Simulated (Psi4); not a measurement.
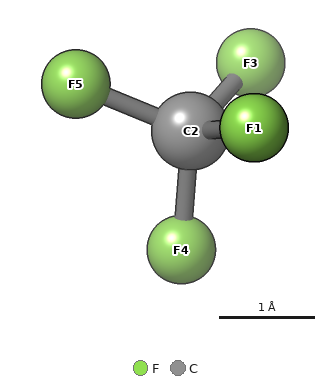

Fig. 1: The input geometry (ball-and-stick view, seen at a tilt; atoms are numbered from 1 in the order of the input).

# Geometry relaxation of CF$_{4}$ (part 1 of 3)

CF$_{4}$, SMILES FC(F)(F)F, computed with CAM-B3LYP/def2-SVPD, RKS (Psi4 1.11).

The geometry comes from this level: PBE0-D4/def2-TZVP.

The input (cf4.in)
```
memory 1.6 GB

molecule m {
  0 1
  F     -0.850100     0.025300     0.989500
  C      0.010000    -0.014700    -0.008300
  F      1.157500    -0.501300     0.420100
  F     -0.464000    -0.786000    -0.966200
  F      0.196600     1.203000    -0.476700
  symmetry c1
}

set {
  basis def2-SVPD
}

E = optimize('cam-b3lyp')
print_variables()
```

Launched with:
```bash
psi4 -n 1 cf4.in cf4.out
```

The program's output
```
Psi4 1.11 release

gradient() will perform analytic gradient computation.

   => Loading Basis Set <=

    Name: DEF2-SVPD
    Role: ORBITAL
    Keyword: BASIS

         ---------------------------------------------------------
                                   SCF
                              RKS Reference
                        1 Threads,   1525 MiB Core
         ---------------------------------------------------------

  ==> Geometry <==

    Molecular point group: c1
    Full point group: C1

    Geometry (in Angstrom), charge = 0, multiplicity = 1:

       Center              X                  Y                   Z               Mass
    ------------   -----------------  -----------------  -----------------  -----------------
         F           -0.860100000000     0.040043181323     0.997821590662    18.998403162730
         C            0.000000000000     0.000043181323     0.000021590662    12.000000000000
         F            1.147500000000    -0.486556818677     0.428421590662    18.998403162730
         F           -0.474000000000    -0.771256818677    -0.957878409338    18.998403162730
         F            0.186600000000     1.217743181323    -0.468378409338    18.998403162730

  Running in c1 symmetry.

  Rotational constants: A =      0.19156  B =      0.19156  C =      0.19155 [cm^-1]
  Rotational constants: A =   5742.87692  B =   5742.72500  C =   5742.60713 [MHz]
  Nuclear repulsion =  206.220055212762844

  Charge       = 0
  Multiplicity = 1
  Electrons    = 42
  Nalpha       = 21
  Nbeta        = 21

  ==> Algorithm <==

  SCF Algorithm Type is DF.
  DIIS enabled.
  MOM disabled.
  Fractional occupation disabled.
  Guess Type is SAD.
  Energy threshold   = 1.00e-08
  Density threshold  = 1.00e-08
  Integral threshold = 1.00e-12

  ==> Primary Basis <==

  Basis Set: DEF2-SVPD
    Blend: DEF2-SVPD
    Number of shells: 44
    Number of basis functions: 112
    Number of Cartesian functions: 122
    Spherical Harmonics?: true
    Max angular momentum: 2

  ==> DFT Potential <==

   => LibXC <=

    Version 7.1.2

   => Composite Functional: CAM-B3LYP <=

    CAM-B3LYP Hyb-GGA Exchange-Correlation Functional

    Deriv               =              1
    GGA                 =           TRUE
    Meta                =          FALSE

    Exchange Hybrid     =           TRUE
    MP2 Hybrid          =          FALSE

   => Exchange Functionals <=

    0.3500         Becke 88 [omega = 0.3300]
    0.4600   Short-range recipe for B88 functional - erf [omega = 0.3300]

   => Exact (HF) Exchange <=

    0.4600            HF,LR [omega = 0.3300]
    0.1900               HF

   => Correlation Functionals <=

    0.1900   Vosko, Wilk & Nusair (VWN5)
    0.8100   Lee, Yang & Parr

   => LibXC Density Thresholds  <==

    XC_HYB_GGA_XC_CAM_B3LYP:  1.00E-14

   => Molecular Quadrature <=

    Radial Scheme          =       TREUTLER
    Pruning Scheme         =           NONE
    Nuclear Scheme         =       TREUTLER

    Blocking Scheme        =         OCTREE
    BS radius alpha        =              1
    Pruning alpha          =              1
    Radial Points          =             75
    Spherical Points       =            302
    Total Points           =         109887
    Total Blocks           =            883
    Max Points             =            255
    Max Functions          =            110
    Weights Tolerance      =       1.00E-15

   => Loading Basis Set <=

    Name: (DEF2-SVPD AUX)
    Role: JKFIT
    Keyword: DF_BASIS_SCF

  ==> Integral Setup <==

  DFHelper Memory: AOs need 0.111 GiB; user supplied 0.788 GiB.
  SCF_SUBTYPE=INCORE selected. In-core MEM_DF algorithm will be used.
  Using in-core AOs.

  ==> MemDFJK: Density-Fitted J/K Matrices <==

    J tasked:                   Yes
    K tasked:                   Yes
    wK tasked:                  Yes
    Omega:                3.300E-01
    Memory [MiB]:               807
    Algorithm:                 Core
    Schwarz Cutoff:           1E-12
    Mask sparsity (%):       0.0957
    Fitting Condition:        1E-10

   => Auxiliary Basis Set <=

  Basis Set: (DEF2-SVPD AUX)
    Blend: DEF2-UNIVERSAL-JKFIT
    Number of shells: 125
    Number of basis functions: 383
    Number of Cartesian functions: 461
    Spherical Harmonics?: true
    Max angular momentum: 4

  Cached 100.0% of DFT collocation blocks in 0.329 [GiB].

  Minimum eigenvalue in the overlap matrix is 1.0289147799E-03.
  Reciprocal condition number of the overlap matrix is 1.2717471883E-04.
    Using symmetric orthogonalization.

  ==> Pre-Iterations <==

  SCF Guess: Superposition of Atomic Densities via on-the-fly atomic UHF (no occupation information).

   -------------------------
    Irrep   Nso     Nmo
   -------------------------
     A        112     112
   -------------------------
    Total     112     112
   -------------------------

  ==> Iterations <==

                           Total Energy        Delta E     RMS |[F,P]|

   @DF-RKS iter SAD:  -436.97657460949972   -4.36977e+02   0.00000e+00
   @DF-RKS iter   1:  -436.95518868942088    2.13859e-02   5.67404e-03 DIIS/ADIIS
   @DF-RKS iter   2:  -436.90462593475422    5.05628e-02   6.97851e-03 DIIS/ADIIS
   @DF-RKS iter   3:  -437.08446286495530   -1.79837e-01   9.98592e-05 DIIS
   @DF-RKS iter   4:  -437.08452695351275   -6.40886e-05   2.22212e-05 DIIS
   @DF-RKS iter   5:  -437.08453056450730   -3.61099e-06   4.96340e-06 DIIS
   @DF-RKS iter   6:  -437.08453070472638   -1.40219e-07   1.62497e-06 DIIS
   @DF-RKS iter   7:  -437.08453071962407   -1.48977e-08   1.35263e-07 DIIS
   @DF-RKS iter   8:  -437.08453071970672   -8.26503e-11   1.29662e-07 DIIS
   @DF-RKS iter   9:  -437.08453071976970   -6.29825e-11   5.01572e-09 DIIS
  Energy and wave function converged.

  ==> Post-Iterations <==

   Electrons on quadrature grid:
      Ntotal   =   42.0000014634 ; deviation = 1.463e-06

    Orbital Energies [Eh]
    ---------------------

    Doubly Occupied:

       1A    -24.848968     2A    -24.848959     3A    -24.848944
       4A    -24.848908     5A    -10.624256     6A     -1.470748
       7A     -1.347443     8A     -1.347424     9A     -1.347400
      10A     -0.821524    11A     -0.739418    12A     -0.739412
      13A     -0.739405    14A     -0.604015    15A     -0.604011
      16A     -0.574979    17A     -0.574973    18A     -0.574967
      19A     -0.529384    20A     -0.529375    21A     -0.529371

    Virtual:

      22A      0.045483    23A      0.103610    24A      0.103611
      25A      0.103612    26A      0.167620    27A      0.167623
      28A      0.167627    29A      0.169507    30A      0.169510
      31A      0.228879    32A      0.238905    33A      0.238934
      34A      0.238962    35A      0.269795    36A      0.274829
      37A      0.274832    38A      0.274834    39A      0.386840
      40A      0.386843    41A      0.386846    42A      0.416683
      43A      0.420366    44A      0.420377    45A      0.420382
      46A      0.533350    47A      0.533356    48A      0.642324
      49A      0.656305    50A      0.656305    51A      0.656313
      52A      0.708994    53A      0.708997    54A      0.725801
      55A      0.725803    56A      0.725807    57A      0.770498
      58A      0.770502    59A      0.770513    60A      0.872018
      61A      0.872022    62A      0.872026    63A      0.891093
      64A      0.891105    65A      0.891112    66A      0.899496
      67A      0.899508    68A      1.046721    69A      1.046731
      70A      1.046738    71A      1.104953    72A      1.554099
      73A      1.554111    74A      1.739338    75A      1.739353
      76A      1.739360    77A      1.767891    78A      1.767917
      79A      1.767945    80A      1.807336    81A      2.079750
      82A      2.079764    83A      2.079770    84A      2.116029
      85A      2.116034    86A      2.193971    87A      2.194024
      88A      2.194060    89A      2.279805    90A      2.279829
      91A      2.279848    92A      2.285156    93A      3.265991
      94A      3.265997    95A      3.266007    96A      3.338775
      97A      3.338782    98A      3.338786    99A      3.358403
     100A      3.358404   101A      3.389635   102A      3.389639
     103A      3.389643   104A      3.546337   105A      3.546375
     106A      3.546411   107A      3.775198   108A      3.832875
     109A      3.832904   110A      4.022990   111A      4.023011
     112A      4.023035

    Final Occupation by Irrep:
              A
    DOCC [    21 ]
    NA   [    21 ]
    NB   [    21 ]

  @DF-RKS Final Energy:  -437.08453071976970

   => Energetics <=

    Nuclear Repulsion Energy =            206.2200552127628441
    One-Electron Energy =               -1016.2740271316124563
    Two-Electron Energy =                 408.0659906086538626
    DFT Exchange-Correlation Energy =     -35.0965494095739743
    Empirical Dispersion Energy =           0.0000000000000000
    VV10 Nonlocal Energy =                  0.0000000000000000
    Total Energy =                       -437.0845307197697025

Computation Completed

Properties will be evaluated at   0.000000,   0.000000,   0.000000 [a0]

Properties computed using the SCF density matrix

 Multipole Moments:

 ------------------------------------------------------------------------------------
     Multipole            Electronic (a.u.)      Nuclear  (a.u.)        Total (a.u.)
 ------------------------------------------------------------------------------------

 L = 1.  Multiply by 2.5417464519 to convert [e a0] to [Debye]
 Dipole X            :         -0.0000101           -0.0000000           -0.0000101
 Dipole Y            :          0.0001347            0.0000257            0.0001604
 Dipole Z            :          0.0001035            0.0000129            0.0001164
 Magnitude           :                                                    0.0001984

 ------------------------------------------------------------------------------------

	total time  =          6 seconds =       0.10 minutes

         ------------------------------------------------------------
                                   SCF GRAD
         ------------------------------------------------------------

  ==> Geometry <==

    Molecular point group: c1
    Full point group: C1

    Geometry (in Angstrom), charge = 0, multiplicity = 1:

       Center              X                  Y                   Z               Mass
    ------------   -----------------  -----------------  -----------------  -----------------
         F           -0.860100000000     0.040043181323     0.997821590662    18.998403162730
         C            0.000000000000     0.000043181323     0.000021590662    12.000000000000
         F            1.147500000000    -0.486556818677     0.428421590662    18.998403162730
         F           -0.474000000000    -0.771256818677    -0.957878409338    18.998403162730
         F            0.186600000000     1.217743181323    -0.468378409338    18.998403162730

  Nuclear repulsion =  206.220055212762873

  ==> Basis Set <==

  Basis Set: DEF2-SVPD
    Blend: DEF2-SVPD
    Number of shells: 44
    Number of basis functions: 112
    Number of Cartesian functions: 122
    Spherical Harmonics?: true
    Max angular momentum: 2

  ==> DFJKGrad: Density-Fitted SCF Gradients <==

    Gradient:                    1
    J tasked:                  Yes
    K tasked:                  Yes
    wK tasked:                 Yes
    Omega:               3.300E-01
    Integrals threads:           1
    Memory [MiB]:             1144
    Schwarz Cutoff:          1E-12
    Fitting Condition:       1E-10

   => Auxiliary Basis Set <=

  Basis Set: (DEF2-SVPD AUX)
    Blend: DEF2-UNIVERSAL-JKFIT
    Number of shells: 125
    Number of basis functions: 383
    Number of Cartesian functions: 461
    Spherical Harmonics?: true
    Max angular momentum: 4

  ==> DFT Potential <==

   => LibXC <=

    Version 7.1.2

   => Composite Functional: CAM-B3LYP <=

    CAM-B3LYP Hyb-GGA Exchange-Correlation Functional

    Deriv               =              1
    GGA                 =           TRUE
    Meta                =          FALSE

    Exchange Hybrid     =           TRUE
    MP2 Hybrid          =          FALSE

   => Exchange Functionals <=

    0.3500         Becke 88 [omega = 0.3300]
    0.4600   Short-range recipe for B88 functional - erf [omega = 0.3300]

   => Exact (HF) Exchange <=

    0.4600            HF,LR [omega = 0.3300]
    0.1900               HF

   => Correlation Functionals <=

    0.1900   Vosko, Wilk & Nusair (VWN5)
    0.8100   Lee, Yang & Parr

   => LibXC Density Thresholds  <==

    XC_HYB_GGA_XC_CAM_B3LYP:  1.00E-14

   => Molecular Quadrature <=

    Radial Scheme          =       TREUTLER
    Pruning Scheme         =           NONE
    Nuclear Scheme         =       TREUTLER

    Blocking Scheme        =         OCTREE
    BS radius alpha        =              1
    Pruning alpha          =              1
    Radial Points          =             75
    Spherical Points       =            302
    Total Points           =         109887
    Total Blocks           =            883
    Max Points             =            255
    Max Functions          =            110
    Weights Tolerance      =       1.00E-15

  -Total Gradient:
     Atom            X                  Y                   Z
    ------   -----------------  -----------------  -----------------
       1        0.001669718743    -0.000019900024    -0.001750708361
       2       -0.000010254141     0.000042600670     0.000029871560
       3       -0.002094671898     0.000848591909    -0.000639839448
       4        0.000962779363     0.001318071980     0.001711145884
       5       -0.000227152927    -0.002111474420     0.000717283013

	total time  =          3 seconds =       0.05 minutes
```

Cost: the Psi4 run behind this (5 atoms in its input) needed 19 s of wall time on one thread of Intel Xeon Platinum 8259CL (Skylake/Cascade Lake). The host was shared, so the time is rough.
